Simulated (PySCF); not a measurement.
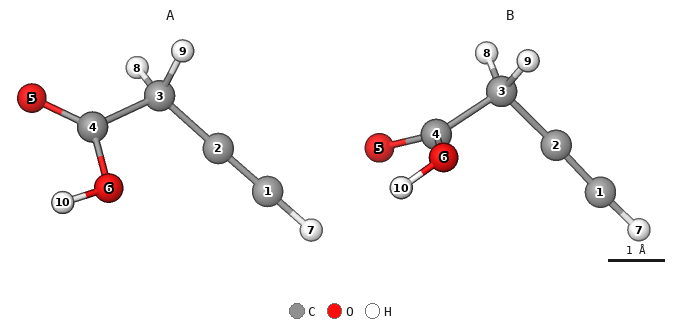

Two geometries of C$_{4}$H$_{4}$O$_{2}$, drawn at one scale. One is the start of a relaxation, the other its converged end. Style: ball-and-stick. Shown at a tilt.

These are results of PBE0-D3(BJ)/def2-SVP geometry optimisation, gas phase in PySCF 2.14.0, density-fitted response routines, not measurements. 

Which geometry has the lower energy?

Answer. Structure A is the relaxed one. The start comes from GFN2-xTB. Its atoms were then displaced at random by about 0.01 Å. The largest move after the best rigid fit is that of O5, 1.18 Å. Largest moves by element: O 1.18 Å, H 0.39 Å, C 0.22 Å. Some distances before and after: C1–H7 1.026 → 1.074 Å, C3–C4 1.470 → 1.517 Å, C4–O6 1.355 → 1.332 Å, C1–C2 1.230 → 1.210 Å. Bond angles that change, for instance: C2–C3–C4 107.1° → 116.8°, C4–O6–H10 112.3° → 106.5°, H8–C3–H9 111.1° → 105.9°. Among other motions, groups turn about C3–C4 by about 60°. After 23 geometry steps the energy has fallen by 23.1 kJ/mol.

The PBE0-D3(BJ)/def2-SVP geometry optimisation behind this (10 atoms in its input) needed 75 s of wall time on one thread of Arm Neoverse V1, with a peak memory of 0.43 GiB. The host was shared with other jobs.
